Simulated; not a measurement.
## Electronic structure of CH3Cl3Si (SMILES C[Si](Cl)(Cl)Cl) in real space

Input file:

```
crystal:
  periodic: [false, false, false]
  atoms:
    - symbol: C
      position_ang: [0.505185, 1.946409, -3.104378]
    - symbol: Cl
      position_ang: [2.282753, -0.719926, -2.608255]
    - symbol: Cl
      position_ang: [0.179346, 0.461136, -0.240218]
    - symbol: Cl
      position_ang: [2.980703, 2.183104, -1.023378]
    - symbol: Si
      position_ang: [1.449137, 1.005355, -1.796472]
    - symbol: H
      position_ang: [0.065773, 2.864431, -2.666951]
    - symbol: H
      position_ang: [1.185729, 2.231452, -3.930697]
    - symbol: H
      position_ang: [-0.309723, 1.315425, -3.510540]
basis:
  gaussian:
    orbitals: def2-TZVPD
hamiltonian:
  xc: pbe0
output:
  forces: true
  orbitals: {seedname: orbitals}
```

Launched as:

```sh
dft run input.yaml --threads 2 --pin off --max-ram 4350MiB --events-out events.jsonl --progress --plain --runs-dir runs
```

Geometry: BLYP-D3(BJ)/def2-SVP.

Level of theory: isolated molecule in a Gaussian basis; Kohn-Sham density functional theory, functional PBE0.

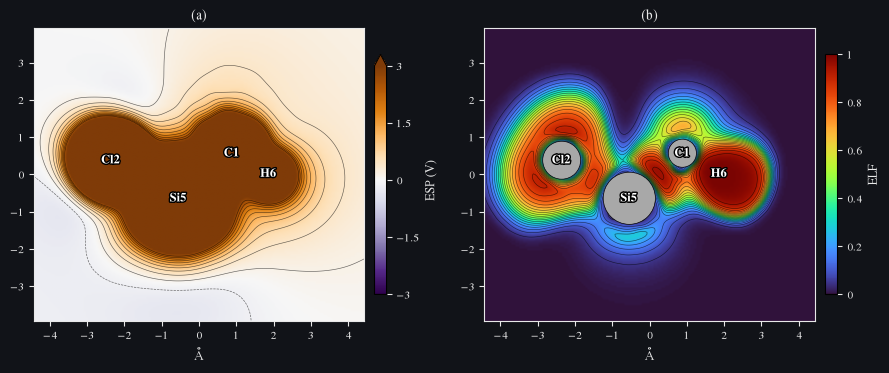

Figure 1. (a) electrostatic potential; (b) electron localisation function on the plane of atoms C1, Si5 and Cl2. Grey discs cover the atomic cores in the ELF map.

Read the bonding off the picture.

Answer. Atoms in the plane: C, Cl, Si and H.
C–Si (1.87 Å): the ELF peaks at about 0.95 between the atoms, as expected for localised, covalent bonding.
Si–Cl (2.08 Å): the ELF peaks at about 0.85 between the atoms: a shared but strongly polarised pair.
C–H (1.11 Å): the ELF climbs to about 1 towards the hydrogen, as it does in any bond to H; a covalent bond by its length.
The ELF also peaks beside Cl2, away from the bonds: lone-pair regions.
In this plane, outside the dense part of the molecule, the potential is most negative (−0.3 V) near Cl2.

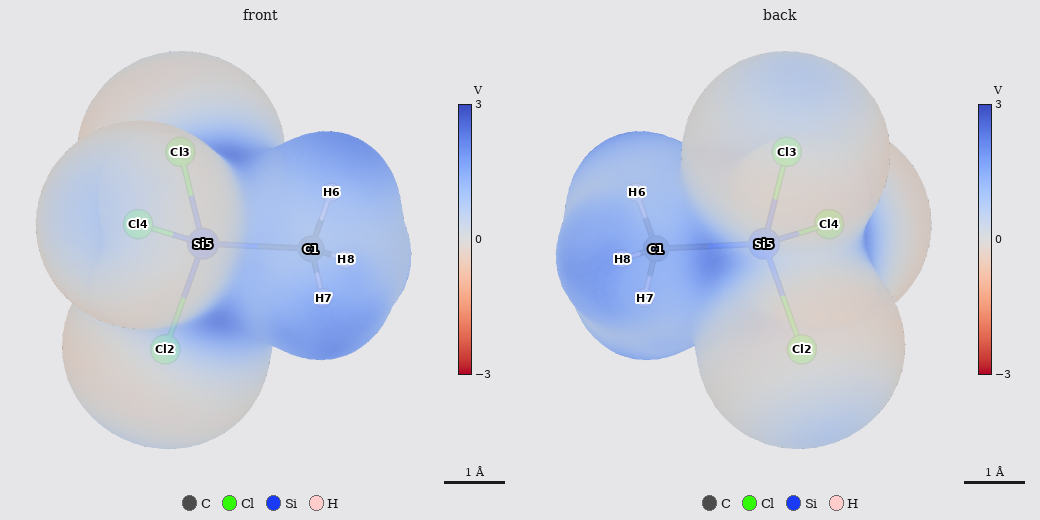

Figure 2. The electrostatic potential painted on the density surface at 0.004 e/bohr³, seen from the front and from behind; red is negative and blue positive.

Where is the surface potential most negative and most positive?

Answer. The most negative region (about −0.2 V) lies over Cl2, Cl3 and Cl4, the most positive (about +2.0 V) over Si5. Cl2 shows a σ-hole: about +0.7 V at the tip opposite its bond, against about −0.1 V on its flanks. Cl3 shows a σ-hole: about +0.7 V at the tip opposite its bond, against about −0.1 V on its flanks. Cl4 shows a σ-hole: about +0.6 V at the tip opposite its bond, against about −0.1 V on its flanks.

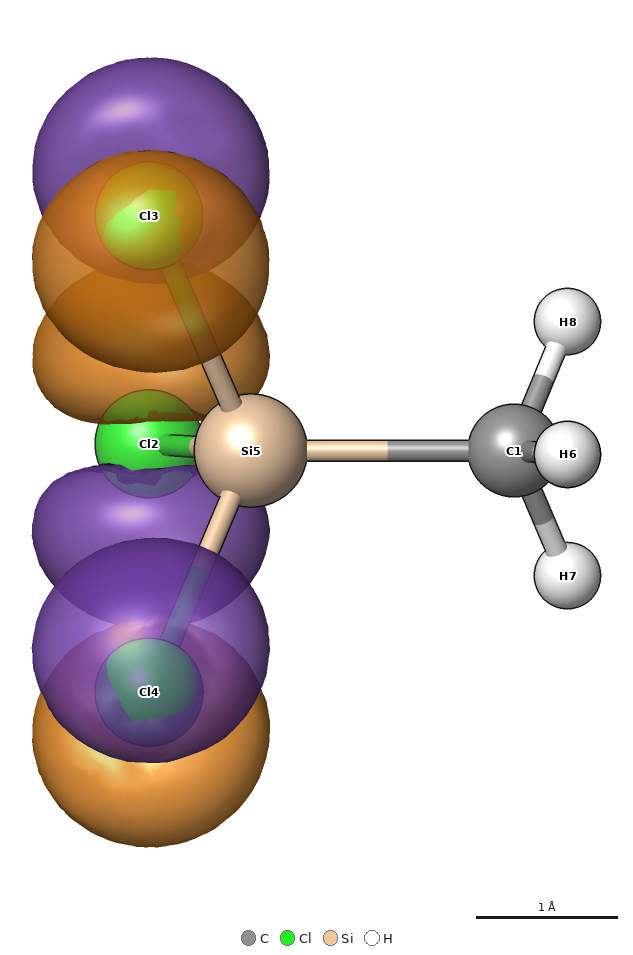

Figure 3. One frontier orbital at ±0.15 Å⁻³ᐟ² (orange and purple are the two phases), seen from one side.

Which orbital is it: HOMO or LUMO?

Answer. The HOMO, at −9.22 eV. By Hirshfeld shares it lies mainly on Cl2 (about 30 %), Cl3 (about 30 %) and Cl4 (about 30 %); largely a combination of lone pairs on Cl2, Cl3 and Cl4.

Time and hardware: the run behind this (8 atoms in its input) took 6 s (wall time) on 2 threads of AMD EPYC 9R45 (Zen 5). The host was shared, so the time is rough. The program was a development build.
